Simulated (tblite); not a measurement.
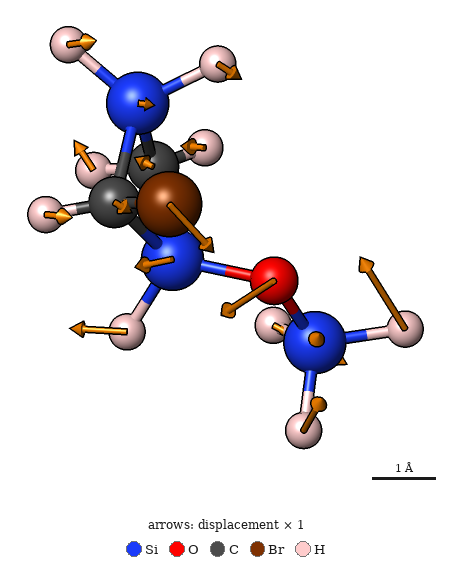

This is a relaxation of C₂H₉BrOSi₃. The starting structure is drawn; orange arrows show the displacements, at their true length. The two geometries are superimposed by the best rigid fit.

The picture is a ball-and-stick view, seen from a free direction.

Level of theory: GFN2-xTB geometry optimisation, gas phase in tblite 0.8.0. 

**Describe the change and its energy.**

After 144 geometry steps the energy has fallen by 111.4 kJ/mol. The atom that moves furthest after the best rigid fit is an H atom (1.63 Å). Largest moves by element: H 1.63 Å, O 1.56 Å, Br 1.20 Å, Si 0.82 Å, C 0.40 Å. Some distances before and after: Si–Si 2.786 → 3.151 Å, O–Si 1.729 → 1.634 Å, O–Si 1.702 → 1.610 Å, C–Si 1.843 → 1.916 Å. Bond angles that change, for instance: Si–O–Si 108.6° → 152.4°, Br–C–H 117.4° → 104.1°, C–Si–H 109.9° → 122.7°. Among other motions, torsion angles change about O–Si by about 175°, O–Si by about 170°. Cost: 2.3 s on 1 thread of Arm Neoverse N1, with other jobs on the host.
